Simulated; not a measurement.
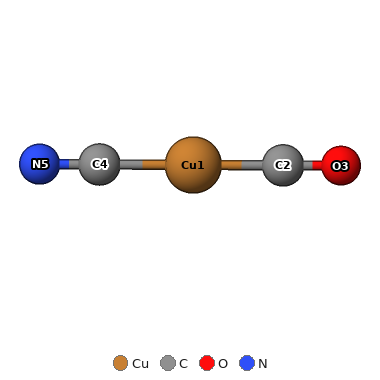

The system is Cu(CO)(CN) (C2CuNO); the picture shows the reference structure. The first coordinate is: angle C2–Cu1–C4 (carried through 180); the second: change of the bonds Cu1–C2, Cu1–C4, all alike. Nothing is relaxed (all other coordinates rigid). Grid: 9 × 9 points. Points are written as (first, second). All energies are given in kJ/mol relative to the relaxed molecule at the same level. The calculation used an electronic-structure code, RHF-MP2, frozen core/def2-TZVP.

Its coordinates:

```xyz
5

Cu   -0.0002    0.0023    0.0389
C     0.0051    0.0117    1.8019
O     0.0085    0.0169    2.9400
C    -0.0052   -0.0109   -1.8026
N    -0.0083   -0.0201   -2.9782
```

Range: angle C2–Cu1–C4 (carried through 180) from 140 to 220°; change of the bonds Cu1–C2, Cu1–C4, all alike from −0.198 to 0.306 Å.

What will the energy surface look like?

Answer. The lowest grid point is at (180°, −0.009 Å), 0.15 kJ/mol from the relaxed molecule at the same level. No other kind of well shows on this grid. The highest grid point, (220°, −0.198 Å), lies 138 kJ/mol above the lowest. Round the minimum the two coordinates are nearly uncoupled.

```
second ↓, first →  140  150  160  170  180  190  200  210  220
            0.306  113  106  100   96   95   96  100  106  114
            0.243   88   79   72   68   67   68   72   79   88
            0.180   65   54   47   43   41   43   47   54   65
            0.117   45   34   26   21   20   21   26   34   45
            0.054   32   20   11    6    5    6   11   20   32
           −0.009   29   16    7    2    0    2    7   16   29
           −0.072   41   27   18   12   11   12   18   27   42
           −0.135   75   60   50   45   43   45   50   60   75
           −0.198  138  123  113  107  106  107  113  123  139
```

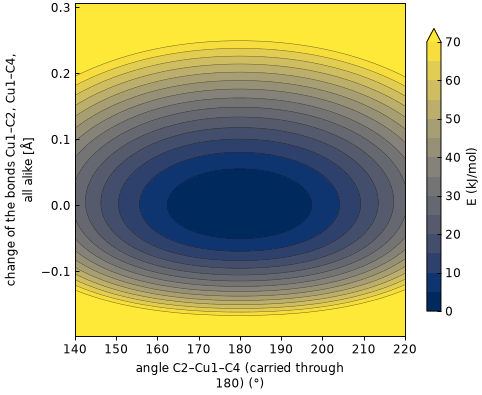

In the figure: filled contours, one colour for all values above the top of the scale. Between grid points the surface is interpolated.

Each point was launched as `dft run input.yaml --threads 1 --pin off --max-ram 2560MiB --backend cpu --events-out ev --progress --plain --runs-dir out`. Time for the 81 points that were run: 40 min on 1 thread of Arm Neoverse N1, with other jobs on the host.
